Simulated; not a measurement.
**Ti6ClO12: geometry relaxation (part 2 of 5)**

Ti6ClO12 (slab, 19 atoms in the cell); DFT PBE+D3(BJ), scalar-relativistic, plane waves, PAW, spin-polarised; cutoff 420 eV, 9×4×1 k-mesh, Gaussian smearing of 0.05 eV, collinear spins. The structure derives from an entry of the Crystallography Open Database. The input holds or restrains some coordinates.

Geometry of the input (Å; fractional positions):
```
2.9543  0.0000  0.0000
0.0000  6.5169  0.0000
0.0000  0.0000  28.0666
O  0.0000  0.0000  0.3029
Ti 0.0000  0.5000  0.3483
Ti 0.5000  0.0000  0.3483
O  0.5000  0.3044  0.3483
O  0.5000  0.6956  0.3483
O  0.0000  0.0000  0.3937
O  0.0000  0.5000  0.4189
Ti 0.0000  0.0000  0.4661
Ti 0.5000  0.5000  0.4626
O  0.5000  0.7979  0.4641
O  0.5000  0.2021  0.4641
O  0.0000  0.5000  0.5100
O  0.0000  0.0000  0.5336
Ti 0.0000  0.5000  0.5750
Ti 0.5000  0.0000  0.5862
O  0.5000  0.3135  0.5863
O  0.5000  0.6865  0.5863
O  0.0000  0.0000  0.6248
Cl 0.5000  0.3135  0.6468
```

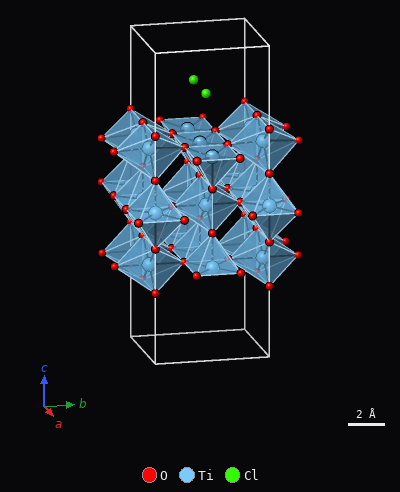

Figure 1. The geometry at step 12 of the log (polyhedral view of the 2 × 1 repeat of the cell, with the vacuum cut short, seen slightly off an axis; polyhedra are completed across the faces of the cell).

## Log, continued
```
SCF iter   1: F=—  HF=-22910.001510 eV  |F-HF|=—  |Δ(HF+E_count)|=         —  Δρ=7.75e-3 (↑7.75e-3 ↓5.44e-3)  dr2=1.44e0  dr2_m=9.21e-2  M=1.000 μB ∫|m|=1.092 μB  β_m=1.00  ethr=9.57e-4  p=0.129 e·Å  D=4.33e-2 V/Å  ΔV_dip=-1.22 eV  dr2_dipole=3.59e-1  V_vac-E_F(+/−)=4.98/6.19 eV  ⟨swp⟩=1.1  Hψ=9699  notcnv=0  defer=183
efield: sawtooth ramp at fractional position 0.9248 (handed on by an earlier solve), width 0.1000; the density the first Hamiltonian is built on has a dipole p = 0.129 e·Å; the dipole correction subtracts the counter field D = 4.33e-2 V/Å, which shifts the + side's vacuum level by -1.22 eV against the − side's; the planar-averaged density in the ramp window peaks in size at 1.2e-6 e/Å³
preconditioner: auto → LDOS  [metal: Δε(μ)=0.024 eV  Ē_g=9.465 eV  σ=0.050 eV  W_gap=0.26  n_scr=80 (ndim 8)  ℏωp=16.2 eV  f_vac=0.596  D(μ)=2.49/eV (n_scr^D=8)]
spin=Collinear: LDOS preconditioning applied to the charge; magnetization (m = ρ↑ − ρ↓) channel mixes plain (no charge-response kernel on spin).
SCF iter   2: F=—  HF=-22909.918371 eV  |F-HF|=—  |Δ(HF+E_count)|=   8.31e-2  Δρ=4.33e-3 (↑4.33e-3 ↓3.71e-3)  dr2=7.29e-1  dr2_m=1.24e-2  M=0.838 μB ∫|m|=0.909 μB  β_m=0.30  ethr=9.53e-4  p=0.045 e·Å  D=1.49e-2 V/Å  ΔV_dip=-0.42 eV  dr2_dipole=6.95e-2  V_vac-E_F(+/−)=5.41/5.82 eV  ⟨swp⟩=2.0  Hψ=3337  notcnv=0  defer=336
density mixer auto → msr1: a metal under ldos (density of states about μ 0.79 of a free-electron gas's, 80 screened modes)
SCF iter   3: F=—  HF=-22909.877910 eV  |F-HF|=—  |Δ(HF+E_count)|=   4.05e-2  Δρ=2.57e-3 (↑2.57e-3 ↓2.50e-3)  dr2=2.22e-1  dr2_m=4.94e-3  M=0.901 μB ∫|m|=0.968 μB  β_m=0.47  ethr=4.83e-4  p=0.056 e·Å  D=1.87e-2 V/Å  ΔV_dip=-0.52 eV  dr2_dipole=1.16e-2  V_vac-E_F(+/−)=5.36/5.88 eV  ⟨swp⟩=2.1  Hψ=3501  notcnv=0  defer=289
SCF iter   4: F=—  HF=-22909.884234 eV  |F-HF|=—  |Δ(HF+E_count)|=   6.32e-3  Δρ=1.93e-3 (↑1.93e-3 ↓1.65e-3)  dr2=6.25e-2  dr2_m=4.64e-3  M=0.983 μB ∫|m|=1.051 μB  β_m=0.40  ethr=1.47e-4  p=0.055 e·Å  D=1.83e-2 V/Å  ΔV_dip=-0.51 eV  dr2_dipole=1.27e-3  V_vac-E_F(+/−)=5.39/5.90 eV  ⟨swp⟩=2.0  Hψ=4245  notcnv=0  defer=329
SCF iter   5: F=—  HF=-22909.880015 eV  |F-HF|=—  |Δ(HF+E_count)|=   4.22e-3  Δρ=1.22e-3 (↑1.22e-3 ↓1.03e-3)  dr2=2.34e-2  dr2_m=3.04e-3  M=0.989 μB ∫|m|=1.059 μB  β_m=0.46  ethr=4.14e-5  p=0.063 e·Å  D=2.10e-2 V/Å  ΔV_dip=-0.59 eV  dr2_dipole=1.40e-3  V_vac-E_F(+/−)=5.35/5.94 eV  ⟨swp⟩=2.0  Hψ=4327  notcnv=0  defer=329
SCF iter   6: F=—  HF=-22909.882156 eV  |F-HF|=—  |Δ(HF+E_count)|=   2.14e-3  Δρ=7.99e-4 (↑7.75e-4 ↓7.99e-4)  dr2=1.54e-2  dr2_m=8.93e-4  M=0.984 μB ∫|m|=1.059 μB  β_m=0.40  ethr=1.55e-5  p=0.057 e·Å  D=1.93e-2 V/Å  ΔV_dip=-0.54 eV  dr2_dipole=1.23e-3  V_vac-E_F(+/−)=5.37/5.91 eV  ⟨swp⟩=2.0  Hψ=3901  notcnv=0  defer=321
SCF iter   7: F=—  HF=-22909.882373 eV  |F-HF|=—  |Δ(HF+E_count)|=   2.17e-4  Δρ=6.35e-4 (↑6.35e-4 ↓5.73e-4)  dr2=1.07e-2  dr2_m=4.48e-4  M=0.987 μB ∫|m|=1.067 μB  β_m=0.31  ethr=1.02e-5  p=0.062 e·Å  D=2.09e-2 V/Å  ΔV_dip=-0.59 eV  dr2_dipole=5.76e-4  V_vac-E_F(+/−)=5.35/5.94 eV  ⟨swp⟩=2.0  Hψ=4095  notcnv=0  defer=319
SCF iter   8: F=—  HF=-22909.881527 eV  |F-HF|=—  |Δ(HF+E_count)|=   8.47e-4  Δρ=3.08e-4 (↑3.08e-4 ↓2.31e-4)  dr2=9.13e-4  dr2_m=2.75e-4  M=0.993 μB ∫|m|=1.075 μB  β_m=0.38  ethr=7.08e-6  p=0.062 e·Å  D=2.08e-2 V/Å  ΔV_dip=-0.59 eV  dr2_dipole=2.52e-4  V_vac-E_F(+/−)=5.34/5.92 eV  ⟨swp⟩=2.0  Hψ=4047  notcnv=0  defer=308
SCF iter   9: F=—  HF=-22909.881670 eV  |F-HF|=—  |Δ(HF+E_count)|=   1.44e-4  Δρ=1.76e-4 (↑1.74e-4 ↓1.76e-4)  dr2=3.72e-4  dr2_m=1.03e-4  M=0.996 μB ∫|m|=1.081 μB  β_m=0.42  ethr=6.05e-7  p=0.064 e·Å  D=2.15e-2 V/Å  ΔV_dip=-0.60 eV  dr2_dipole=4.74e-7  V_vac-E_F(+/−)=5.33/5.94 eV  ⟨swp⟩=2.3  Hψ=4180  notcnv=0  defer=305
SCF iter  10: F=—  HF=-22909.881801 eV  |F-HF|=—  |Δ(HF+E_count)|=   1.31e-4  Δρ=1.21e-4 (↑1.21e-4 ↓1.08e-4)  dr2=1.62e-4  dr2_m=4.37e-5  M=0.998 μB ∫|m|=1.084 μB  β_m=0.45  ethr=2.46e-7  p=0.065 e·Å  D=2.18e-2 V/Å  ΔV_dip=-0.61 eV  dr2_dipole=1.99e-5  V_vac-E_F(+/−)=5.33/5.94 eV  ⟨swp⟩=2.0  Hψ=4457  notcnv=0  defer=304
SCF iter  11: F=—  HF=-22909.881852 eV  |F-HF|=—  |Δ(HF+E_count)|=   5.07e-5  Δρ=9.97e-5 (↑9.97e-5 ↓5.92e-5)  dr2=1.18e-4  dr2_m=1.66e-5  M=0.998 μB ∫|m|=1.085 μB  β_m=0.43  ethr=1.07e-7  p=0.065 e·Å  D=2.17e-2 V/Å  ΔV_dip=-0.61 eV  dr2_dipole=5.16e-6  V_vac-E_F(+/−)=5.32/5.93 eV  ⟨swp⟩=2.5  Hψ=4456  notcnv=0  defer=311
iter 12 did not close the SCF: its close was put off for a magnetic moment that had not settled (scf_convergence_deferred on its scf_iter line)
SCF iter  12: F=-22909.881809 eV  HF=-22909.881849 eV  |F-HF|=3.95e-5  |Δ(HF+E_count)|=   3.11e-6  Δρ=6.32e-5 (↑6.32e-5 ↓3.91e-5)  dr2=5.47e-5  dr2_m=5.48e-6  M=0.998 μB ∫|m|=1.086 μB  β_m=0.47  ethr=6.62e-8  p=0.065 e·Å  D=2.18e-2 V/Å  ΔV_dip=-0.61 eV  dr2_dipole=1.71e-6  V_vac-E_F(+/−)=5.32/5.94 eV  ⟨swp⟩=18.7  Hψ=27954  notcnv=0
iter 13 did not close the SCF: its close was put off for a magnetic moment that had not settled (scf_convergence_deferred on its scf_iter line)
SCF iter  13: F=-22909.881824 eV  HF=-22909.881849 eV  |F-HF|=2.56e-5  |Δ(HF+E_count)|=   6.12e-7  Δρ=4.29e-5 (↑4.29e-5 ↓3.77e-5)  dr2=3.58e-5  dr2_m=2.50e-6  M=0.998 μB ∫|m|=1.086 μB  β_m=0.44  ethr=3.63e-8  p=0.065 e·Å  D=2.16e-2 V/Å  ΔV_dip=-0.61 eV  dr2_dipole=1.51e-6  V_vac-E_F(+/−)=5.33/5.93 eV  ⟨swp⟩=11.8  Hψ=24036  notcnv=0
SCF iter  14: F=-22909.881838 eV  HF=-22909.881850 eV  |F-HF|=1.20e-5  |Δ(HF+E_count)|=   7.43e-7  Δρ=2.39e-5 (↑2.31e-5 ↓2.39e-5)  dr2=1.81e-5  dr2_m=3.86e-7  M=0.998 μB ∫|m|=1.087 μB  ethr=2.37e-8  p=0.065 e·Å  D=2.17e-2 V/Å  ΔV_dip=-0.61 eV  dr2_dipole=6.54e-8  V_vac-E_F(+/−)=5.33/5.94 eV  ⟨swp⟩=10.6  Hψ=23584  notcnv=0
SCF 2 converged in 14 iterations: F = -22909.881838 eV  dr2 = 1.81e-5
[... from here on the iterations of each SCF are left out, up to the last one ...]
relax step   2: F+E_penalty+E_count = -22909.88183799 eV  Δ(F+E_penalty+E_count) = -9.635e-1 eV  max|allowed force component| = 4.159e0 eV/Å  Δτ_max = 0.1949 Å  (14 SCF iters, dr2 threshold 1.00e-4 eV, accepted)
[... from here on the SCF iterations and repeated set-up lines of each step are left out, up to the last step ...]
SCF 3 converged in 13 iterations: F = -22910.572026 eV  dr2 = 3.98e-6
relax step   3: F+E_penalty+E_count = -22910.57202585 eV  Δ(F+E_penalty+E_count) = -6.902e-1 eV  max|allowed force component| = 2.900e0 eV/Å  Δτ_max = 0.1947 Å  (13 SCF iters, dr2 threshold 1.00e-4 eV, accepted)
SCF 4 converged in 15 iterations: F = -22911.149283 eV  dr2 = 9.55e-6
relax step   4: F+E_penalty+E_count = -22911.14928296 eV  Δ(F+E_penalty+E_count) = -5.773e-1 eV  max|allowed force component| = 1.199e0 eV/Å  Δτ_max = 0.1950 Å  (15 SCF iters, dr2 threshold 1.00e-4 eV, accepted)
SCF 5 converged in 14 iterations: F = -22911.551652 eV  dr2 = 1.77e-5
relax step   5: F+E_penalty+E_count = -22911.55165208 eV  Δ(F+E_penalty+E_count) = -4.024e-1 eV  max|allowed force component| = 7.924e-1 eV/Å  Δτ_max = 0.1984 Å  (14 SCF iters, dr2 threshold 1.00e-4 eV, accepted)
SCF 6 converged in 16 iterations: F = -22911.702032 eV  dr2 = 3.53e-6
relax step   6: F+E_penalty+E_count = -22911.70203189 eV  Δ(F+E_penalty+E_count) = -1.504e-1 eV  max|allowed force component| = 7.996e-1 eV/Å  Δτ_max = 0.1983 Å  (16 SCF iters, dr2 threshold 1.00e-4 eV, accepted)
SCF 7 converged in 11 iterations: F = -22911.813681 eV  dr2 = 2.66e-6
relax step   7: F+E_penalty+E_count = -22911.81368129 eV  Δ(F+E_penalty+E_count) = -1.116e-1 eV  max|allowed force component| = 3.118e-1 eV/Å  Δτ_max = 0.1956 Å  (11 SCF iters, dr2 threshold 1.00e-4 eV, accepted)
SCF 8 converged in 14 iterations: F = -22911.865432 eV  dr2 = 1.14e-6
relax step   8: F+E_penalty+E_count = -22911.86543179 eV  Δ(F+E_penalty+E_count) = -5.175e-2 eV  max|allowed force component| = 2.006e-1 eV/Å  Δτ_max = 0.2000 Å  (14 SCF iters, dr2 threshold 1.48e-5 eV, accepted)
SCF 9 converged in 16 iterations: F = -22911.892683 eV  dr2 = 6.13e-8
relax step   9: F+E_penalty+E_count = -22911.89268309 eV  Δ(F+E_penalty+E_count) = -2.725e-2 eV  max|allowed force component| = 1.275e-1 eV/Å  Δτ_max = 0.2000 Å  (16 SCF iters, dr2 threshold 6.12e-6 eV, accepted)
SCF 10 converged in 14 iterations: F = -22911.900151 eV  dr2 = 4.31e-7
relax step  10: F+E_penalty+E_count = -22911.90015127 eV  Δ(F+E_penalty+E_count) = -7.468e-3 eV  max|allowed force component| = 5.967e-2 eV/Å  Δτ_max = 0.1296 Å  (14 SCF iters, dr2 threshold 6.57e-6 eV, accepted)
SCF 11 converged in 20 iterations: F = -22911.902148 eV  dr2 = 7.00e-9
relax step  11: F+E_penalty+E_count = -22911.90214758 eV  Δ(F+E_penalty+E_count) = -1.996e-3 eV  max|allowed force component| = 4.952e-2 eV/Å  Δτ_max = 0.0721 Å  (20 SCF iters, accepted)
SCF 12 converged in 15 iterations: F = -22911.902352 eV  dr2 = 2.31e-9
relax step  12: F+E_penalty+E_count = -22911.90235159 eV  Δ(F+E_penalty+E_count) = -2.040e-4 eV  max|allowed force component| = 2.537e-2 eV/Å  Δτ_max = 0.0313 Å  (15 SCF iters, accepted)
SCF 13 converged in 11 iterations: F = -22911.902401 eV  dr2 = 4.33e-9
relax step  13: F+E_penalty+E_count = -22911.90240085 eV  Δ(F+E_penalty+E_count) = -4.926e-5 eV  max|allowed force component| = 1.232e-2 eV/Å  Δτ_max = 0.0065 Å  (11 SCF iters, accepted)
SCF 14 converged in 10 iterations: F = -22911.902418 eV  dr2 = 6.11e-10
relax step  14: F+E_penalty+E_count = -22911.90241807 eV  Δ(F+E_penalty+E_count) = -1.722e-5 eV  max|allowed force component| = 1.231e-2 eV/Å  Δτ_max = 0.0016 Å  (10 SCF iters, accepted)
SCF 15 converged in 13 iterations: F = -22911.902462 eV  dr2 = 3.93e-9
relax step  15: F+E_penalty+E_count = -22911.90246222 eV  Δ(F+E_penalty+E_count) = -4.416e-5 eV  max|allowed force component| = 1.640e-2 eV/Å  Δτ_max = 0.0050 Å  (13 SCF iters, accepted)
SCF 16 converged in 17 iterations: F = -22911.902738 eV  dr2 = 2.09e-9
relax step  16: F+E_penalty+E_count = -22911.90273803 eV  Δ(F+E_penalty+E_count) = -2.758e-4 eV  max|allowed force component| = 5.760e-2 eV/Å  Δτ_max = 0.0331 Å  (17 SCF iters, accepted)
SCF 17 converged in 15 iterations: F = -22911.891219 eV  dr2 = 1.65e-7
relax step  17: F+E_penalty+E_count = -22911.89121946 eV  Δ(F+E_penalty+E_count) = +1.152e-2 eV  max|allowed force component| = 2.793e-1 eV/Å  Δτ_max = 0.1953 Å  (15 SCF iters, dr2 threshold 3.32e-6 eV, rejected (line search))
SCF 18 converged in 20 iterations: F = -22911.902984 eV  dr2 = 3.78e-9
relax step  18: F+E_penalty+E_count = -22911.90298399 eV  Δ(F+E_penalty+E_count) = -2.460e-4 eV  max|allowed force component| = 5.257e-2 eV/Å  Δτ_max = 0.0066 Å  (20 SCF iters, accepted)
SCF 19 converged in 19 iterations: F = -22911.900595 eV  dr2 = 2.07e-8
relax step  19: F+E_penalty+E_count = -22911.90059545 eV  Δ(F+E_penalty+E_count) = +2.389e-3 eV  max|allowed force component| = 1.044e-1 eV/Å  Δτ_max = 0.0955 Å  (19 SCF iters, dr2 threshold 2.30e-6 eV, rejected (line search))
SCF 20 converged in 18 iterations: F = -22911.906366 eV  dr2 = 1.54e-8
relax step  20: F+E_penalty+E_count = -22911.90636646 eV  Δ(F+E_penalty+E_count) = -3.382e-3 eV  max|allowed force component| = 5.780e-2 eV/Å  Δτ_max = 0.0477 Å  (18 SCF iters, accepted)
SCF 21 converged in 14 iterations: F = -22911.904613 eV  dr2 = 2.19e-7
relax step  21: F+E_penalty+E_count = -22911.90461342 eV  Δ(F+E_penalty+E_count) = +1.753e-3 eV  max|allowed force component| = 1.900e-1 eV/Å  Δτ_max = 0.0487 Å  (14 SCF iters, dr2 threshold 2.78e-6 eV, rejected (line search))
SCF 22 converged in 18 iterations: F = -22911.907709 eV  dr2 = 1.43e-8
relax step  22: F+E_penalty+E_count = -22911.90770945 eV  Δ(F+E_penalty+E_count) = -1.343e-3 eV  max|allowed force component| = 3.325e-2 eV/Å  Δτ_max = 0.0244 Å  (18 SCF iters, accepted)
```

Timing: a run of the PBE+D3(BJ) relaxation behind this (19 atoms in its input) took 18 min of wall time on 4 threads of Intel Xeon 6975P-C (Granite Rapids), with a peak memory of 2.3 GiB. Launch command: `dft run input.yaml --threads 4 --pin off --max-ram 10240MiB --backend cpu --events-out ev --progress --plain --runs-dir out`. The host was shared, so the time is rough. The program was a development build.
